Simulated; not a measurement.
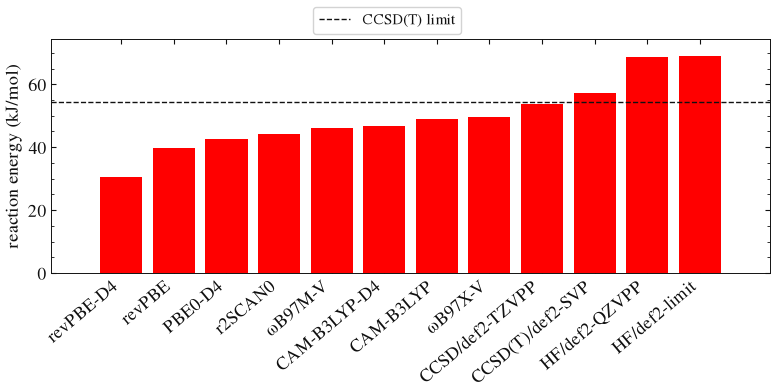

Electronic reaction energy of SnH₄Se ([SeH][SnH3]) + PH₃O₂ (OPO) → PH₃SeO₂ (OP(O)[SeH]) + SnH₄ ([SnH4]) (SMILES in brackets) at several levels (functionals in def2-TZVPP unless a basis is named), isolated molecules at PBE0-D4 triple-zeta geometries, minima by their frequencies, no zero-point or thermal terms. The line is frozen-core CCSD(T) at the basis limit (MP2 extrapolated from triple and quadruple zeta, plus CCSD(T) less MP2 in a smaller set). No dispersion term is added to revPBE, r2SCAN0 and CAM-B3LYP. The distance of CCSD/def2-TZVPP and CCSD(T)/def2-SVP to the limit includes basis error. Core potentials past Kr. The limit lies 5.2 kJ/mol from CCSD(T)/def2-TZVPP, so the line itself is uncertain by a part of that.

> What range do the values span, the line included?

From 30.5 kJ/mol (revPBE-D4) to 68.9 kJ/mol (HF/def2-limit).

> What do zero-point energy and temperature add?

Zero-point change −8.4 kJ/mol; at 298.15 K and 1 bar the CCSD(T) limit plus thermal terms gives an enthalpy of reaction of 48.0 and a free energy of 53.6 kJ/mol (harmonic PBE0-D4 modes, ideal gas).

Note: no scalar relativity up to krypton; outer-core shells are correlated without core-valence functions, which makes the correlated values less sure; spin-orbit coupling is left out, and with Sn it can shift these values.
